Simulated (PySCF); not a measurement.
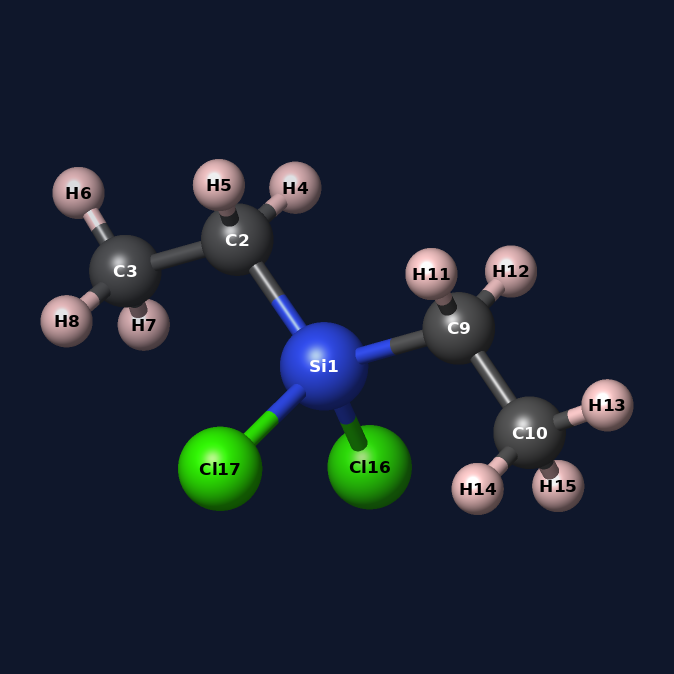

The computed structure is the end point of a PBE0-D3(BJ)/def2-SVP optimisation. No frequency run is at hand to confirm it as a minimum. Method: B3LYP/pcJ-1 indirect spin-spin coupling, non-relativistic, gas phase (PySCF 2.14.0). Isotopes: 13C, 1H, 29Si.

Give the spin–spin coupling constants of these pairs, with the number of bonds between them: Si1/C9, Si1/C3, Si1/H11, Si1/H8, Si1/H14.

```csv
pair,bonds apart,J (Hz)
"Si1, C9",1,−64.6
"Si1, C3",2,3.9
"Si1, H11",2,3.4
"Si1, H8",3,−4.6
"Si1, H14",3,−4.8
```

The B3LYP/pcJ-1 indirect spin-spin coupling run behind this (17 atoms in its input) took 3.5 min of wall time on one thread of Arm Neoverse N1, with a peak memory of 1.4 GiB. The host was shared, so the time is rough.
